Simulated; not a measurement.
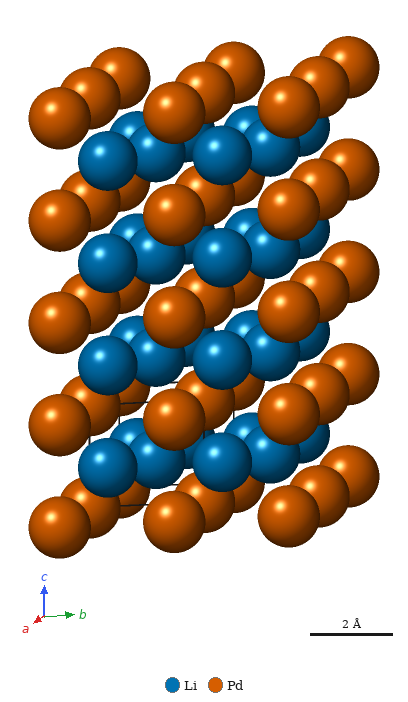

Fig. 1: The structure as given in the input (spheres-only view of the cell of the calculation, repeated 2 × 2 × 4, seen slightly off an axis). An atom can appear more than once, as a periodic image.

# Li2Pd: field-gradient calculation

- system: Li2Pd (3 atoms in the cell)
- method: DFT, PBEsol, all-electron PAW with datasets made for the crystal, scalar-relativistic, no spin polarisation

It belongs to a series of runs on one base structure; here: volume scaled by 0.45, crystal datasets.

## The input
```yaml
crystal:
  lattice:
    - [2.9242422508, 0.0, 0.0]
    - [-1.4621211254, 2.532468076, 0.0]
    - [0.0, 0.0, 2.555226363]
  atoms:
    - { symbol: Li, position: [0.3333333333, 0.6666666667, 0.5] }
    - { symbol: Li, position: [0.6666666667, 0.3333333333, 0.5] }
    - { symbol: Pd, position: [0.0, 0.0, 0.0] }
kpoints:
  mp_grid: { grid: [10, 10, 13] }
scf:
  occupations: { method: fermi_dirac, width: 0.05 }
hamiltonian:
  xc: pbesol
  pseudopotentials: { kind: all_electron, datasets: crystal }
output:
  forces: true
  stress: true
  eigenvalues: true
  efg: { contact_densities: true }
```

Run as:
```bash
dft run input.yaml --threads 1 --pin off --max-ram 3072MiB --backend cpu --events-out ev --progress --plain --runs-dir out
```

## Output
```
hamiltonian.pseudopotentials.datasets: crystal makes datasets for this crystal and solves the spheres of its atoms anew in each pass: cutoff 640.0 eV, the density's 2560.0 eV; recipe 33709f729f60.33, for an error of 0.50 meV an atom under PBE, 1.5 meV for the cell; an energy difference from a run of another recipe may be off by several times the error for the cell, under r2SCAN by more, where some 0.1 meV an atom stays at smaller errors; Li in spheres of 0.841 Å, 3 of its electrons in bands; Pd in spheres of 1.270 Å, 18 of its electrons in bands
Pd: output.efg is read without spin–orbit coupling, which moves field gradients at and beside such atoms by some per cent and up to a factor of two; PAW files take it under magnetization.noncollinear and magnetization.spin_orbit
Engine: dft, x86_64-unknown-linux-gnu
Pseudopotentials: kind: all_electron
Pseudopotential: Li, paw, valence charge 3, recommended cutoff 640 eV (normal), crystal/all_electron/pbesol/scalar/gaussian/Li, Koelling and Harmon's equation, gaussian nucleus
Pseudopotential: Pd, paw, valence charge 18, recommended cutoff 640 eV (normal), crystal/all_electron/pbesol/scalar/gaussian/Pd, Koelling and Harmon's equation, gaussian nucleus
Functional definition: PBEsol
  exchange = pbesol_x
  correlation = pbesol_c
Crystal: 3 atoms, lattice volume = 18.923 Å³
Basis set: ecut = 640 eV, 659 PW (Γ), exchange–correlation on 50×50×48 points (8 copies of the dense FFT grid, shifted against one another)
Bands: 16, of which v1, the nominal top of the filled ones, is band 12 counted from 1 (11 counted from 0)
Symmetry: 24 space group operations
Space group: P6/mmm (ITA 191), of the structure as read, at distance tolerance 2.7e-5 Å
k-points: 98 of 1300
Non-local potential: Li, projectors of the file, l = 0: 2, l = 1: 1
Non-local potential: Pd, projectors of the file, l = 0: 2, l = 1: 2, l = 2: 2
PAW form: soft (Blöchl's): semilocal exchange-correlation on the pseudo side does not see the compensation charge
PAW one-centre angular grid: Li, 110 points (default); XC on its mesh's 1957 points in the sphere
PAW one-centre angular grid: Pd, 590 points (default); XC on its mesh's 1849 points in the sphere
Initial density: superposition of atomic densities (neutral atoms: chi_scale 0, normalization atom)
Initial wavefunctions: pseudopotential atomic-orbital guess
Functional: x = pbesol(κ = 0.804, μ = 0.12345679012345678), c = pbesol(β = 0.046)
iter 1 solved again at ethr=1.74e-2 eV; its pass at ethr=1.00e-1 eV (dr2=4.19e0 eV) is discarded
SCF iter   1: F=—  HF=-137641.998166 eV  |F-HF|=—  |Δ(HF+E_count)|=         —  Δρ=1.56e-1  dr2=4.43e0  ethr=1.74e-2  ⟨swp⟩=2.4  Hψ=8366  notcnv=0
preconditioner: auto → none  [metal: Δε(μ)=0.068 eV  Ē_g=12.282 eV  σ=0.050 eV  W_gap=0.33  n_scr=8 (ndim 8)  ℏωp=29.6 eV  f_vac=0.000  D(μ)=0.13/eV (n_scr^D=0)  sad-step TF]
iter 2 solved again at ethr=9.23e-4 eV; its pass at ethr=1.74e-2 eV (dr2=2.21e-1 eV) is discarded
SCF iter   2: F=—  HF=-137640.889724 eV  |F-HF|=—  |Δ(HF+E_count)|=    1.11e0  Δρ=3.74e-2  dr2=2.19e-1  ethr=9.23e-4  ⟨swp⟩=2.5  Hψ=6426  notcnv=0  defer=10
SCF iter   3: F=—  HF=-137640.854971 eV  |F-HF|=—  |Δ(HF+E_count)|=   3.48e-2  Δρ=1.36e-2  dr2=3.09e-2  ethr=9.14e-4  ⟨swp⟩=2.1  Hψ=3142  notcnv=0  defer=5
SCF iter   4: F=—  HF=-137640.907097 eV  |F-HF|=—  |Δ(HF+E_count)|=   5.21e-2  Δρ=1.41e-2  dr2=3.61e-2  ethr=1.29e-4  ⟨swp⟩=3.1  Hψ=4454  notcnv=0  defer=1
SCF iter   5: F=—  HF=-137640.912181 eV  |F-HF|=—  |Δ(HF+E_count)|=   5.08e-3  Δρ=1.75e-3  dr2=4.09e-4  ethr=1.29e-4  ⟨swp⟩=2.6  Hψ=3216  notcnv=0  defer=1
SCF iter   6: F=—  HF=-137640.914439 eV  |F-HF|=—  |Δ(HF+E_count)|=   2.26e-3  Δρ=5.60e-4  dr2=4.81e-5  ethr=1.70e-6  ⟨swp⟩=3.0  Hψ=3333  notcnv=0
SCF iter   7: F=—  HF=-137640.914580 eV  |F-HF|=—  |Δ(HF+E_count)|=   1.42e-4  Δρ=1.87e-4  dr2=6.02e-6  ethr=2.00e-7  ⟨swp⟩=2.9  Hψ=3474  notcnv=0
SCF iter   8: F=—  HF=-137640.914598 eV  |F-HF|=—  |Δ(HF+E_count)|=   1.76e-5  Δρ=3.07e-5  dr2=1.41e-7  ethr=2.51e-8  ⟨swp⟩=3.0  Hψ=3032  notcnv=0
SCF iter   9: F=-137640.914598 eV  HF=-137640.914598 eV  |F-HF|=1.05e-9  |Δ(HF+E_count)|=   3.64e-7  Δρ=2.43e-6  dr2=1.19e-9  ethr=5.89e-10  ⟨swp⟩=3.0  Hψ=3361  notcnv=0
SCF 1 converged in 9 iterations: F = -137640.914597 eV  dr2 = 1.19e-9
  Residual-converged pass: ⟨swp⟩=2.4  Hψ=2673  notcnv=0  max |occ|·‖R‖ = 6.3e-6 eV (tolerance 6.5e-6 eV)  dr2=1.16e-9  dr2_onsite=3.67e-9  max |Δocc| = 8.6e-10
  greatest PAW one-centre occupation: 1.000 electrons in one spin orbital (limit 2), on the Pd atom at site 2 (counted from 0), in its partial waves of l = 0
```

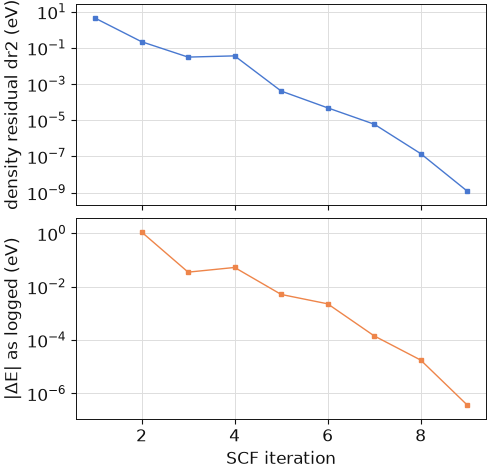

Fig. 2: Convergence of the self-consistent field: density residual dr2 and size of the energy change against the SCF iteration. The residual falls almost steadily, with no more than small rises.

```
SCF converged after 9 iterations
Free energy (F): -137640.914597 eV
Harris-Foulkes:  -137640.914597 eV  (|F-HF|=1.05e-9)
Internal energy: -137640.911577 eV  (E = F + TS)
E sigma→0 (E₀):  -137640.913087 eV
Entropy (-TS):   -0.003020 eV (-1.007 meV/atom)
Past the cutoff: the bands carry plane waves up to 1.75 times it, of which those up to 1.5 times it add -0.000133 eV an atom, each by itself; the spheres take 0.000088 eV an atom off the energy for waves past 1.75 times it
By the cutoff:   a pressure is off by up to 0.007 GPa (1.2 times the spheres' own share and the shells' term, over an atom's volume, and 0.004 GPa: a bound that held against runs at twice the plane waves)
Past the cutoffs: a stress includes 0.0023 GPa for waves and charges beyond them, in addition to the slope of what the spheres take
In the spheres:  the bands' charges fall short by 3.8e-6 e at most (sound up to 1e-3)
Fermi energy:    23.762023 eV
--- Per-component energies (eV) ---
  E_band       = -155.537598
  E_kinetic    = 355.597978
  E_local      = -1372.488680  (includes V_loc(G=0)·N_el)
  E_nonlocal   = -34.504651
  E_hartree    = 781.994383
  E_xc         = -111.762457
  E_vxc        = -146.018761  (∫ρ·V_xc dr)
  E_paw        = -139085.826809  (= ΣΔE_a)
  E_vpaw       = -5413.614763  (= ΣTr[D̂ρ^β])
  E_ewald      = -3065.425636
  E_smearing   = -0.003020  (= −TS)
  E_closure    = 4891.504295  (closes the sum)
  Σ components = -137640.914597   (vs F -137640.914597, Δ=0.00e0)
  The terms above E_closure are by the made datasets' own strengths, without shells solved beside the bands.
--- Forces (eV/Å), atoms counted from 1 ---
  atom   1  Li    -0.00000000    -0.00000000     0.00000000
  atom   2  Li     0.00000000     0.00000000     0.00000000
  atom   3  Pd     0.00000000     0.00000000     0.00000000
  max |Σ_I F_I| component: 4.63e-17 eV/Å
--- Stress (GPa, compression-positive) ---
      182.528276      -0.000000       0.000000
       -0.000000     182.528276       0.000000
        0.000000       0.000000     183.541381
  P = ⅓ Tr σ = 182.8660 GPa (1828.660 kbar)
--- PAW observables at the nuclei: V_zz in 10²¹ V/m², potentials from the cell's mean, atoms counted from 1 ---
  atom   1  Li V_zz =    -0.381943   η = 0.0000   by run symmetry: allowed
            electrostatic potential = -184.405484 V   contact ρ = 94.427194 e/Å³
  atom   2  Li V_zz =    -0.381943   η = 0.0000   by run symmetry: allowed
            electrostatic potential = -184.405484 V   contact ρ = 94.427194 e/Å³
  atom   3  Pd V_zz =   -20.539085   η = 0.0000   by run symmetry: allowed
            electrostatic potential = -7254.949409 V   contact ρ = 864442.769039 e/Å³
--- Band table (eV; the first three rows and the last of 98) ---
  k-point 0: bands = ["-62.0997", "-27.8379", "-27.8379", "-27.7708", "-23.5349", "-21.7115", "16.2666", "16.8616", "17.7063", "17.7063", "20.8116", "20.8116", "30.7519", "33.5979"]
  k-point 1: bands = ["-62.0966", "-27.8349", "-27.8349", "-27.8124", "-23.5156", "-21.7095", "16.3247", "16.9646", "17.7618", "17.7618", "20.6088", "20.6088", "30.6388", "34.0263"]
  k-point 2: bands = ["-62.0879", "-27.9254", "-27.8265", "-27.8265", "-23.4638", "-21.7039", "16.2123", "17.5699", "17.9201", "17.9201", "20.0935", "20.0935", "30.2891", "34.1644"]
  k-point 97: bands = ["-62.0262", "-28.2589", "-27.9331", "-27.8976", "-22.7011", "-22.4743", "17.0703", "17.0726", "18.0070", "18.5589", "21.7639", "23.3044", "26.3902", "29.0393"]
```

## Results in brief

```json
{"quantity": "outcome", "value": "converged"}
{"quantity": "space group (tolerance 0.01 Å)", "value": "P6/mmm (191)"}
{"quantity": "electrons in bands (core shells apart)", "value": "24"}
{"quantity": "free energy", "value": "−137640.9146 eV"}
{"quantity": "Fermi energy", "value": "23.762 eV"}
{"quantity": "pressure", "value": "182.87 GPa"}
{"quantity": "field gradient V_zz (10²¹ V/m²)", "value": "Li −0.38, Li −0.38, Pd −20.54"}
{"quantity": "largest force (length of the vector)", "value": "under 0.001 eV/Å"}
{"quantity": "hardware", "value": "1 thread of Intel Xeon (Granite Rapids), 32 GiB of memory available, shared host"}
{"quantity": "wall time", "value": "11 s"}
{"quantity": "peak memory", "value": "0.69 GiB"}
```

## Notes

The program warns: the field gradients leave out spin–orbit coupling. The cell is under a pressure of 183 GPa at this level, so it is not at its equilibrium volume.
